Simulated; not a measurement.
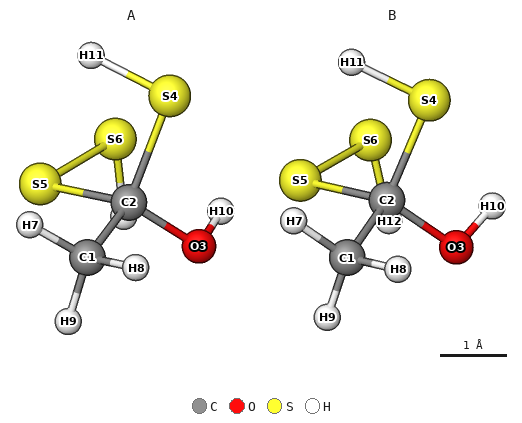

Two geometries of C2H6OS3, drawn at one scale. One is the start of a relaxation, the other its converged end. The picture is a ball-and-stick view, seen from a free direction.

All numbers below come from RKS PBE0-D4/def2-SVP. (no spin polarisation; force threshold 0.02 eV/Å; at most 50 steps)

**Which geometry has the lower energy?**

Structure A is the relaxed one. The run was meant to prepare an end point of a later path (hydrogen shift) calculation, from a guessed geometry; whether the relaxed structure still is that end point isn't judged here. The atom that moves furthest after the best rigid fit is H10 (0.25 Å). By element the largest moves are H 0.25 Å, S 0.17 Å, O 0.09 Å, C 0.08 Å. Some distances before and after: C2–S4 1.755 → 1.852 Å, C1–H9 1.026 → 1.100 Å, C1–C2 1.565 → 1.512 Å, C1–H8 1.068 → 1.099 Å. Bond angles that change, for instance: C2–S5–S6 103.3° → 99.6°, H7–C1–H9 112.4° → 109.5°, C1–C2–S5 108.3° → 105.7°. Among other motions, groups turn about C2–O3 by about 20°. After 7 geometry steps the energy has fallen by 34.8 kJ/mol. Largest force component: 2.7 eV/Å at the start, 0.01 eV/Å at the end. The run took 41 s on 2 threads of Arm Neoverse V1, with other jobs on the host, peak memory 0.34 GiB.
